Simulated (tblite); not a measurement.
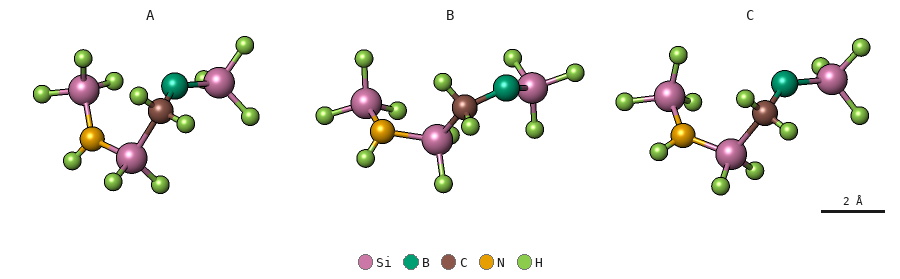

3 geometries from one relaxation of CH₁₁BNSi₃ (multiplicity 2), in shuffled order. Style: ball-and-stick. Shown from a free direction.

Theory: GFN2-xTB geometry optimisation, gas phase (tblite). 

> Order the frames from highest to lowest energy.

B, C, A. They are steps 0, 90, 237, at +86.5 kJ/mol, +9.55 kJ/mol relative to the last. Over 237 geometry steps the energy falls by 86.5 kJ/mol. The largest move after the best rigid fit is that of an H atom, 1.95 Å. Largest moves by element: H 1.95 Å, B 1.28 Å, Si 0.77 Å, N 0.73 Å, C 0.18 Å. Near-neighbour distances that change, for instance: C–Si 1.840 → 1.922 Å, N–Si 1.785 → 1.722 Å, N–Si 1.787 → 1.747 Å, B–C 1.544 → 1.514 Å. Among the angles between lasting bonds that change: Si–N–Si 108.7° → 131.9°, B–C–Si 116.7° → 105.1°, Si–B–C 129.8° → 141.3°. Among other motions, groups turn about B–C by about 90°, C–Si by about 85°, B–Si by about 60°. Cost: 1.5 s on 1 thread of Arm Neoverse V2, with other jobs on the host.
